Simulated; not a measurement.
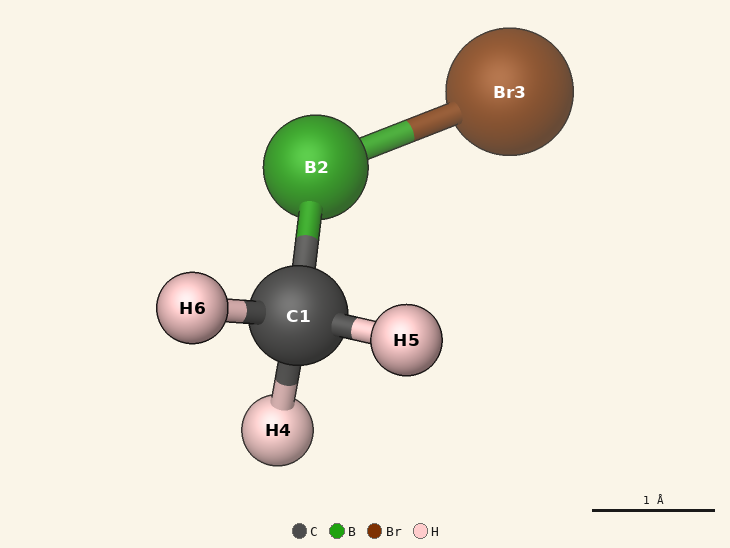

Simulated data, not a measurement (program: the program).

Orthographic view. Atoms fade into the background with distance from the viewer. Charge 0, doublet. Geometry: moved along internal coordinates away from the minimum.

Give the distance matrix in Å.

| atom | C1 | B2 | Br3 | H4 | H5 | H6 |
| --- | --- | --- | --- | --- | --- | --- |
| C1 | 0.00 |  |  |  |  |  |
| B2 | 1.54 | 0.00 |  |  |  |  |
| Br3 | 3.07 | 1.89 | 0.00 |  |  |  |
| H4 | 1.20 | 2.20 | 3.53 | 0.00 |  |  |
| H5 | 1.09 | 2.22 | 3.20 | 1.85 | 0.00 |  |
| H6 | 1.09 | 2.21 | 3.95 | 1.84 | 1.79 | 0.00 |

The run behind this (6 atoms in its input) took 0.85 s of wall time on 4 threads (processor not recorded). The program was a development build.
